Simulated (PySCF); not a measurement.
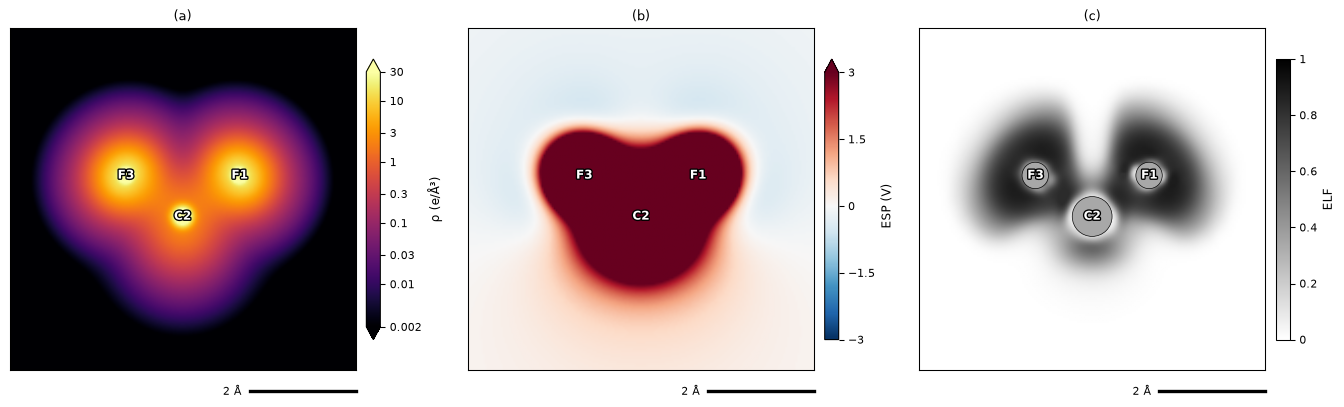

CHF3 (SMILES FC(F)F). (a) electron density; (b) molecular electrostatic potential; (c) electron localisation function on the plane of atoms F1, C2 and F3. Grey discs cover the atomic cores in the ELF map.

Geometry: GFN2-xTB.

Computed with PBE0/pcSseg-1, SCF density, gas phase, non-relativistic in PySCF.

```yaml
atoms:
  - { symbol: F, position_ang: [-0.9019, -0.8162, -0.4812] }
  - { symbol: C, position_ang: [0.0049, -0.0076, 0.0543] }
  - { symbol: F, position_ang: [1.1776, -0.2566, -0.5163] }
  - { symbol: F, position_ang: [-0.3370, 1.2458, -0.2195] }
  - { symbol: H, position_ang: [0.0650, -0.1626, 1.1456] }
```

Describe what can be read from this map.

The plane passes through F and C nuclei.
C–F (1.33 Å): ρ at the midpoint is about 2.4 e/Å³; the ELF peaks at about 0.85 between the atoms (a shared but strongly polarised pair).
The ELF also peaks beside F3 and F1, away from the bonds: lone-pair regions.
Outside the dense part of the molecule the potential is most negative (−0.5 V) near F1 and F3.

The PBE0/pcSseg-1 NMR shielding run behind this (5 atoms in its input) needed 3.8 s of wall time on one thread of AMD EPYC 9R14, with a peak memory of 0.33 GiB. The host was shared with other jobs, which can slow a run.
